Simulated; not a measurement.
# States layer by layer in Ta₂CO₂ MXene under 2H-WSSe

The density of states of Ta₂CO₂ MXene under 2H-WSSe, projected onto the atoms of each layer (PBEsol-D3(BJ), 24 × 24 k-points in the plane). Symbols along the top name the layers, the dashed line is the Fermi level. The brightest or darkest 1 % of values share one colour.

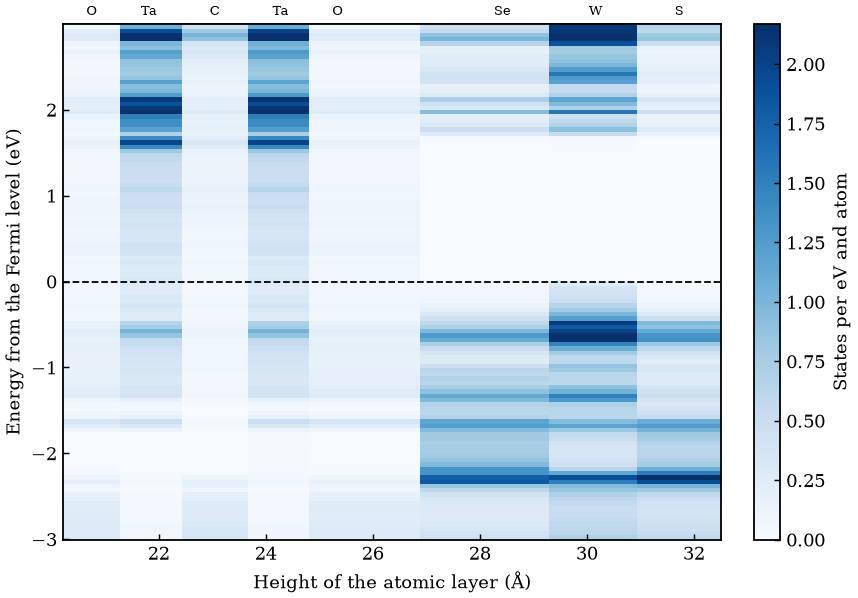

Within 1 eV of the Fermi level the W layer at 30.2 Å has the most states, 0.55 per eV and atom, and the C layer at 23.0 Å the fewest, 0.09. Spin–orbit coupling is left out. Both sheets share one cell in the plane, so at least one of them is strained.

Values given without a source come from calculations.

Measured cost: 1.7 min on 4 threads of Arm Neoverse V1, shared host (SCF, bands and DOS, PBEsol-D3(BJ), Ta2WCSeSO2, 8 atoms, k-mesh 24×24×1, cutoff 420 eV).
